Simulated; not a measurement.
GeH4ClO3F: nudged elastic band

- system: GeH4ClO3F
- method: RKS B3LYP-D4/def2-SVP

It belongs to a series of runs on one base structure; here: band between the two ends.

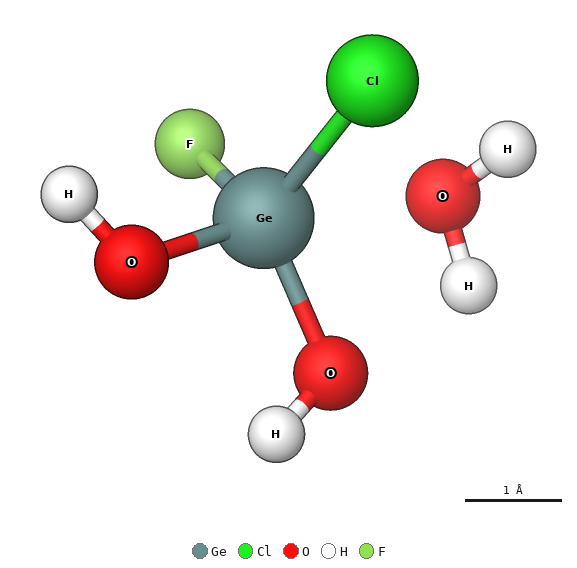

The starting structure (ball-and-stick view, seen at a tilt). Sticks mark near contacts. Bond lengths as drawn: Cl–Ge 2.17 Å, F–Ge 1.73 Å, Ge–O 1.77 to 1.78 Å and H–O 0.97 Å.

## Results in brief

- outcome: converged
- highest image above the start: 0.806 eV
- highest image above the end: 0.574 eV
- hardware: 4 threads of Arm Neoverse V1, 24 GiB of memory available, shared host
- wall time: 3.9 min (CPU time 14 min)
- peak memory: 0.34 GiB

## Remarks

Whether the highest image is a saddle point, and of what order, was not checked.

## Input file
```yaml
crystal:
  periodic: [false, false, false]
  atoms:
    - { symbol: Ge, position_ang: [0.031103, -0.13287, 0.287286] }
    - { symbol: Cl, position_ang: [-0.337886, -0.306901, 2.422567] }
    - { symbol: O, position_ang: [1.713726, -0.261246, -0.258554] }
    - { symbol: H, position_ang: [1.802664, -1.072836, -0.781847] }
    - { symbol: F, position_ang: [-1.010441, 1.052628, -0.42792] }
    - { symbol: O, position_ang: [-0.568931, -1.65043, -0.413672] }
    - { symbol: H, position_ang: [-1.532546, -1.72867, -0.396988] }
    - { symbol: O, position_ang: [1.143986, 1.86758, 0.97768] }
    - { symbol: H, position_ang: [2.01978, 1.605177, 0.648238] }
    - { symbol: H, position_ang: [1.204747, 1.824068, 1.94401] }
basis:
  gaussian: { orbitals: def2-SVP }
hamiltonian:
  xc: b3lyp
  dispersion: d4
neb:
  order_check: false
  images: 5
  f_tol: 0.05
  max_iterations: 60
  final_atoms:
    - { symbol: Ge, position_ang: [0.48451733, 0.15190719, -0.33130821] }
    - { symbol: Cl, position_ang: [-1.0219668, 0.26972836, 3.01966894] }
    - { symbol: O, position_ang: [1.87460911, -0.21031433, -1.3335339] }
    - { symbol: H, position_ang: [1.78116355, -1.03080377, -1.83762434] }
    - { symbol: F, position_ang: [-0.65399308, 1.11226027, -1.20721788] }
    - { symbol: O, position_ang: [-0.28672512, -1.30581022, 0.24069213] }
    - { symbol: H, position_ang: [-0.77338196, -1.15463923, 1.07167031] }
    - { symbol: O, position_ang: [1.05614801, 1.18212205, 1.00055887] }
    - { symbol: H, position_ang: [2.01025281, 1.34577253, 0.97250456] }
    - { symbol: H, position_ang: [-0.00442185, 0.83627716, 2.40538953] }
  initial_path:
    images:
      - { positions_ang: [[0.031103, -0.13287, 0.287286], [-0.337886, -0.306901, 2.422567], [1.713726, -0.261246, -0.258554], [1.802664, -1.072836, -0.781847], [-1.010441, 1.052628, -0.42792], [-0.568931, -1.65043, -0.413672], [-1.532546, -1.72867, -0.396988], [1.143986, 1.86758, 0.97768], [2.01978, 1.605177, 0.648238], [1.204747, 1.824068, 1.94401]] }
      - { positions_ang: [[0.02203046, -0.09090321, 0.19080157], [-0.23269533, -0.19040362, 2.47078507], [1.7021188, -0.18117691, -0.3638215], [1.86669196, -1.0404651, -0.74438095], [-0.93335388, 1.15314114, -0.48392667], [-0.65474887, -1.58729175, -0.46649021], [-1.45159071, -1.78944554, -0.19652108], [1.12457297, 1.79197088, 0.86176556], [1.96528191, 1.51566122, 0.8347567], [1.05789471, 1.61541288, 1.89783152]] }
      - { positions_ang: [[0.01295791, -0.04893641, 0.09431713], [-0.12750466, -0.07390624, 2.51900314], [1.6905116, -0.10110783, -0.46908899], [1.93071991, -1.0080942, -0.7069149], [-0.85626675, 1.25365428, -0.53993334], [-0.74056674, -1.52415349, -0.51930842], [-1.37063543, -1.85022108, 0.00394584], [1.10515993, 1.71636177, 0.74585112], [1.91078382, 1.42614545, 1.02127539], [0.91104241, 1.40675775, 1.85165303]] }
      - { positions_ang: [[0.00388537, -0.00696962, -0.0021673], [-0.02231398, 0.04259113, 2.56722121], [1.6789044, -0.02103874, -0.57435649], [1.99474787, -0.9757233, -0.66944885], [-0.77917963, 1.35416743, -0.59594001], [-0.82638462, -1.46101524, -0.57212663], [-1.28968014, -1.91099662, 0.20441275], [1.0857469, 1.64075265, 0.62993668], [1.85628572, 1.33662967, 1.20779409], [0.76419012, 1.19810263, 1.80547455]] }
      - { positions_ang: [[0.16409602, 0.04598932, -0.11188094], [-0.35553159, 0.11830354, 2.71803712], [1.7441393, -0.0841306, -0.82741563], [1.9235531, -0.99408346, -1.05884068], [-0.73745078, 1.27353171, -0.7996993], [-0.64649812, -1.40928023, -0.30118704], [-1.11758075, -1.65887749, 0.49349861], [1.0758806, 1.48787578, 0.75347741], [1.90760809, 1.33967729, 1.12936424], [0.50798613, 1.07749414, 2.00544621]] }
      - { positions_ang: [[0.32430667, 0.09894825, -0.22159458], [-0.68874919, 0.19401595, 2.86885303], [1.80937421, -0.14722247, -1.08047476], [1.85235832, -1.01244361, -1.44823251], [-0.69572193, 1.19289599, -1.00345859], [-0.46661162, -1.35754522, -0.03024746], [-0.94548135, -1.40675836, 0.78258446], [1.06601431, 1.33499892, 0.87701814], [1.95893045, 1.34272491, 1.0509344], [0.25178214, 0.95688565, 2.20541787]] }
      - { positions_ang: [[0.48451733, 0.15190719, -0.33130821], [-1.0219668, 0.26972836, 3.01966894], [1.87460911, -0.21031433, -1.3335339], [1.78116355, -1.03080377, -1.83762434], [-0.65399308, 1.11226027, -1.20721788], [-0.28672512, -1.30581022, 0.24069213], [-0.77338196, -1.15463923, 1.07167031], [1.05614801, 1.18212205, 1.00055887], [2.01025281, 1.34577253, 0.97250456], [-0.00442185, 0.83627716, 2.40538953]] }
```

Launch command:
```bash
dft run input.yaml --threads 4 --pin off --max-ram 5120MiB --backend cpu --events-out ev --progress --plain --runs-dir out
```

## What the program printed
```
Engine: dft, aarch64-unknown-linux-gnu
Functional definition: B3LYP
  parameter a0 = 0.2
  parameter ax = 0.72
  parameter ac = 0.81
  exchange = (1 - a0 - ax)*slater_x + ax*b88_x + a0*exact_x
  correlation = (1 - ac)*vwn_rpa_c + ac*lyp_c
1280 factors; integrals over basis functions are off by at most 5.1e-4 eV
mean field evaluation 1: about -77938.4049 eV, gradient 8.8e1 eV
mean field evaluation 2: about -77914.0750 eV, gradient 1.5e2 eV
mean field evaluation 4: about -77951.0371 eV, gradient 6.4e0 eV
mean field evaluation 8: about -77951.1267 eV, gradient 3.3e-1 eV
mean field evaluation 16: about -77951.1269 eV, gradient 9.8e-5 eV
mean field -77951.12687860 eV, -2864.6510756172 hartree, gradient 1.0e-5 eV, S^2 0.000000; 0 other end points of the search recorded, 0 dependent functions left out
the calculation of the forces begins
reference -77951.12710677 eV, -2864.6510840022 hartree; 43, 43 occupied and 83, 83 virtual orbitals, 1280 factors
1282 factors; integrals over basis functions are off by at most 9.5e-4 eV
mean field evaluation 32: about -77950.9158 eV, gradient 1.6e-4 eV
mean field -77950.91583116 eV, -2864.6433197667 hartree, gradient 3.6e-5 eV, S^2 0.000000; 0 other end points of the search recorded, 0 dependent functions left out
[... from here on the field's lines of each further geometry are left out, up to the last ...]
NEB iter   1: max|band force component| = 6.569e0 eV/Å  barrier→ = 3.6628 eV  barrier← = 3.4303 eV  Δτ_max = 0.1992 Å  (202 SCF iters)
NEB iter   2: max|band force component| = 4.999e0 eV/Å  barrier→ = 1.8719 eV  barrier← = 1.6394 eV  Δτ_max = 0.2000 Å  (158 SCF iters)
NEB iter   3: max|band force component| = 2.099e0 eV/Å  barrier→ = 1.0161 eV  barrier← = 0.7836 eV  Δτ_max = 0.2000 Å  (150 SCF iters)
NEB iter   4: max|band force component| = 8.658e-1 eV/Å  barrier→ = 0.8961 eV  barrier← = 0.6636 eV  Δτ_max = 0.1934 Å  (150 SCF iters)
NEB iter   5: max|band force component| = 1.471e0 eV/Å  barrier→ = 0.9075 eV  barrier← = 0.6749 eV  Δτ_max = 0.1002 Å  (150 SCF iters)
NEB iter   6: max|band force component| = 5.162e-1 eV/Å  barrier→ = 0.7776 eV  barrier← = 0.5450 eV  CI = image 4  Δτ_max = 0.1754 Å  (149 SCF iters)
NEB iter   7: max|band force component| = 7.941e-1 eV/Å  barrier→ = 0.9531 eV  barrier← = 0.7205 eV  CI = image 4  Δτ_max = 0.0871 Å  (144 SCF iters)
NEB iter   8: max|band force component| = 6.574e-1 eV/Å  barrier→ = 0.9309 eV  barrier← = 0.6984 eV  CI = image 4  Δτ_max = 0.1741 Å  (142 SCF iters)
NEB iter   9: max|band force component| = 3.784e-1 eV/Å  barrier→ = 0.8833 eV  barrier← = 0.6508 eV  CI = image 4  Δτ_max = 0.1731 Å  (142 SCF iters)
NEB iter  10: max|band force component| = 3.941e-1 eV/Å  barrier→ = 0.8544 eV  barrier← = 0.6218 eV  CI = image 4  Δτ_max = 0.0870 Å  (143 SCF iters)
NEB iter  11: max|band force component| = 2.302e-1 eV/Å  barrier→ = 0.8415 eV  barrier← = 0.6089 eV  CI = image 4  Δτ_max = 0.1727 Å  (140 SCF iters)
NEB iter  12: max|band force component| = 1.664e-1 eV/Å  barrier→ = 0.8229 eV  barrier← = 0.5903 eV  CI = image 4  Δτ_max = 0.0908 Å  (150 SCF iters)
NEB iter  13: max|band force component| = 1.625e-1 eV/Å  barrier→ = 0.8138 eV  barrier← = 0.5813 eV  CI = image 4  Δτ_max = 0.0617 Å  (143 SCF iters)
NEB iter  14: max|band force component| = 7.904e-2 eV/Å  barrier→ = 0.8093 eV  barrier← = 0.5768 eV  CI = image 4  Δτ_max = 0.0230 Å  (142 SCF iters)
NEB iter  15: max|band force component| = 7.117e-2 eV/Å  barrier→ = 0.8081 eV  barrier← = 0.5755 eV  CI = image 4  Δτ_max = 0.0182 Å  (143 SCF iters)
NEB iter  16: max|band force component| = 6.584e-2 eV/Å  barrier→ = 0.8070 eV  barrier← = 0.5745 eV  CI = image 4  Δτ_max = 0.0341 Å  (133 SCF iters)
the calculation of the forces begins
reference -77950.83554455 eV, -2864.6403692881 hartree; 43, 43 occupied and 83, 83 virtual orbitals, 1283 factors
1281 factors; integrals over basis functions are off by at most 1.0e-3 eV
mean field -77950.32367446 eV, -2864.6215584091 hartree, gradient 1.3e-5 eV, S^2 0.000000; 1 other end points of the search recorded, 0 dependent functions left out
the calculation of the forces begins
reference -77950.32390110 eV, -2864.6215667382 hartree; 43, 43 occupied and 83, 83 virtual orbitals, 1281 factors
NEB iter  17: max|band force component| = 4.412e-2 eV/Å  barrier→ = 0.8060 eV  barrier← = 0.5735 eV  CI = image 4  Δτ_max = 0.0000 Å  (287 SCF iters)
```

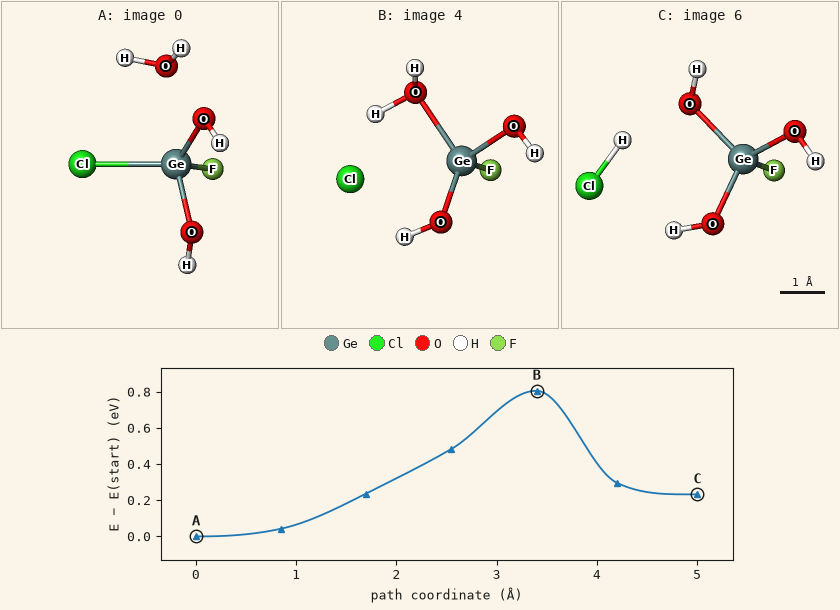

Images of the last band (counted from 0; ball-and-stick, seen at a tilt) above the energy along the path; the line is a cubic interpolation that uses the forces. The highest image is number 4, 0.806 eV above the start and 0.573 eV above the end (the climbing image); the end lies 0.233 eV above the start. The path is 5.00 Å long. The band converged in 17 iterations.

```
Total energy: -77950.70971173 eV, -2864.6357450175 hartree
Atom 0 at     0.274878     0.129402    -0.122006 Å, force    -0.004332     0.003004    -0.007545 eV/Å
Atom 1 at    -1.119542     0.452628     2.280034 Å, force     0.001747    -0.004636     0.001125 eV/Å
Atom 2 at     1.708669     0.008718    -1.136605 Å, force    -0.004297     0.002750    -0.003678 eV/Å
Atom 3 at     1.717133    -0.800404    -1.666920 Å, force     0.001603    -0.000013     0.000462 eV/Å
Atom 4 at    -0.837144     1.186627    -0.898189 Å, force     0.012266    -0.012588     0.015399 eV/Å
Atom 5 at    -0.193560    -1.526497     0.180395 Å, force    -0.005699    -0.012679    -0.000572 eV/Å
Atom 6 at    -0.820577    -1.523531     0.927774 Å, force    -0.001441     0.009650    -0.002289 eV/Å
Atom 7 at     1.173117     1.206354     1.159340 Å, force     0.016442     0.037726    -0.044771 eV/Å
Atom 8 at     2.113092     1.001785     1.304696 Å, force    -0.005123    -0.013451     0.022311 eV/Å
Atom 9 at     0.450136     1.061418     1.972282 Å, force    -0.011167    -0.009764     0.019559 eV/Å
Dipole moment:     0.831103    -0.261366    -0.036599 e Å
this run last wrote the band of iteration 17 to [file]
```

## The last band as extended XYZ (Å, eV, eV/Å)
```
10
Properties=species:S:1:pos:R:3:forces:R:3 image=0 energy=-77951.51550
Ge    0.0311   -0.1329    0.2873    0.0040  -0.0115   0.0069
Cl   -0.3379   -0.3069    2.4226    0.0021   0.0030  -0.0044
O     1.7137   -0.2612   -0.2586   -0.0022   0.0001   0.0004
H     1.8027   -1.0728   -0.7818   -0.0015   0.0003   0.0004
F    -1.0104    1.0526   -0.4279   -0.0007  -0.0001  -0.0001
O    -0.5689   -1.6504   -0.4137   -0.0226   0.0042   0.0006
H    -1.5325   -1.7287   -0.3970    0.0233   0.0032  -0.0024
O     1.1440    1.8676    0.9777    0.0029   0.0005   0.0009
H     2.0198    1.6052    0.6482   -0.0053   0.0015   0.0035
H     1.2047    1.8241    1.9440   -0.0001  -0.0012  -0.0057
10
Properties=species:S:1:pos:R:3:forces:R:3 image=1 energy=-77951.47293
Ge    0.0162   -0.0352    0.1763    0.0011  -0.0155   0.0091
Cl   -0.5987   -0.1929    2.2774    0.0453  -0.0418   0.0205
O     1.6865   -0.1773   -0.4123    0.0069  -0.0192   0.0369
H     1.7504   -0.9852   -0.9446    0.0118  -0.0251   0.0444
F    -0.9091    1.1851   -0.6258   -0.0030   0.0056   0.0197
O    -0.5916   -1.5847   -0.4474   -0.0241   0.0089  -0.0330
H    -1.2853   -1.9534    0.1155   -0.0333  -0.0015  -0.0492
O     1.1841    1.7763    1.0543   -0.0040   0.0257  -0.0091
H     2.0726    1.4838    0.7890   -0.0126   0.0320  -0.0308
H     1.1411    1.6801    2.0183    0.0119   0.0310  -0.0086
10
Properties=species:S:1:pos:R:3:forces:R:3 image=2 energy=-77951.27799
Ge    0.0455    0.0367    0.1212   -0.0242  -0.0264   0.0163
Cl   -0.9147    0.0771    2.1479    0.0672  -0.0727   0.0391
O     1.6655   -0.0630   -0.6226    0.0090  -0.0319   0.0858
H     1.6939   -0.8450   -1.1945    0.0157  -0.0420   0.0882
F    -0.8879    1.1738   -0.7901    0.0062   0.0031   0.0318
O    -0.4480   -1.6309   -0.2509   -0.0601   0.0012  -0.0863
H    -1.0853   -1.9376    0.4093   -0.0590  -0.0404  -0.0980
O     1.2333    1.5973    1.1275   -0.0014   0.0686  -0.0062
H     2.1440    1.2880    0.9821   -0.0147   0.0635  -0.0713
H     1.0200    1.5001    2.0709    0.0614   0.0771   0.0005
10
Properties=species:S:1:pos:R:3:forces:R:3 image=3 energy=-77951.03142
Ge    0.1036    0.0991    0.0398   -0.0750  -0.0212   0.0728
Cl   -1.1307    0.3159    2.0252    0.0034  -0.0449  -0.1050
O     1.6494    0.0334   -0.8588   -0.0344  -0.0017   0.1212
H     1.6688   -0.7371   -1.4458   -0.0338   0.0142   0.0980
F    -0.8722    1.1713   -0.9054   -0.0225  -0.0065  -0.0070
O    -0.2721   -1.6308   -0.0102   -0.0389  -0.0493  -0.0737
H    -0.9275   -1.8025    0.6831   -0.0510  -0.1161  -0.0925
O     1.2506    1.3771    1.1937    0.0462   0.0862  -0.0062
H     2.1778    1.0870    1.2088    0.0359   0.0363  -0.0506
H     0.8185    1.2830    2.0705    0.1701   0.1030   0.0430
10
Properties=species:S:1:pos:R:3:forces:R:3 image=4 energy=-77950.70948
Ge    0.2749    0.1294   -0.1220   -0.0043   0.0030  -0.0075
Cl   -1.1195    0.4526    2.2800    0.0017  -0.0046   0.0011
O     1.7087    0.0087   -1.1366   -0.0043   0.0027  -0.0037
H     1.7171   -0.8004   -1.6669    0.0016   0.0000   0.0005
F    -0.8371    1.1866   -0.8982    0.0123  -0.0126   0.0154
O    -0.1936   -1.5265    0.1804   -0.0057  -0.0127  -0.0006
H    -0.8206   -1.5235    0.9278   -0.0014   0.0097  -0.0023
O     1.1731    1.2064    1.1593    0.0164   0.0377  -0.0448
H     2.1131    1.0018    1.3047   -0.0051  -0.0135   0.0223
H     0.4501    1.0614    1.9723   -0.0112  -0.0098   0.0196
10
Properties=species:S:1:pos:R:3:forces:R:3 image=5 energy=-77951.21918
Ge    0.4640    0.1568   -0.2348    0.1205   0.0146  -0.0456
Cl   -1.1514    0.4989    2.6616   -0.0339   0.0167   0.1553
O     1.7784   -0.0657   -1.3658    0.0370  -0.0417  -0.0911
H     1.7226   -0.9117   -1.8300    0.0210  -0.0426  -0.0714
F    -0.8015    1.1233   -0.8944    0.0184   0.0002   0.0016
O    -0.1318   -1.4192    0.2383    0.0284   0.0431   0.0204
H    -0.7470   -1.3647    0.9896    0.0091   0.0832   0.0010
O     1.1744    1.1632    1.0615   -0.0082  -0.0244  -0.0545
H     2.1338    1.0525    1.1387    0.0000   0.0054  -0.0453
H     0.0247    0.9632    2.2363   -0.1925  -0.0546   0.1295
10
Properties=species:S:1:pos:R:3:forces:R:3 image=6 energy=-77951.28295
Ge    0.4845    0.1519   -0.3313    0.0037  -0.0057  -0.0123
Cl   -1.0220    0.2697    3.0197   -0.0023  -0.0019  -0.0034
O     1.8746   -0.2103   -1.3335   -0.0047   0.0036   0.0060
H     1.7812   -1.0308   -1.8376    0.0015  -0.0004  -0.0024
F    -0.6540    1.1123   -1.2072   -0.0033   0.0004  -0.0054
O    -0.2867   -1.3058    0.2407    0.0001   0.0041   0.0016
H    -0.7734   -1.1546    1.0717   -0.0017  -0.0003   0.0046
O     1.0561    1.1821    1.0006    0.0127  -0.0016  -0.0112
H     2.0103    1.3458    0.9725   -0.0078   0.0005   0.0073
H    -0.0044    0.8363    2.4054    0.0016   0.0013   0.0153
```
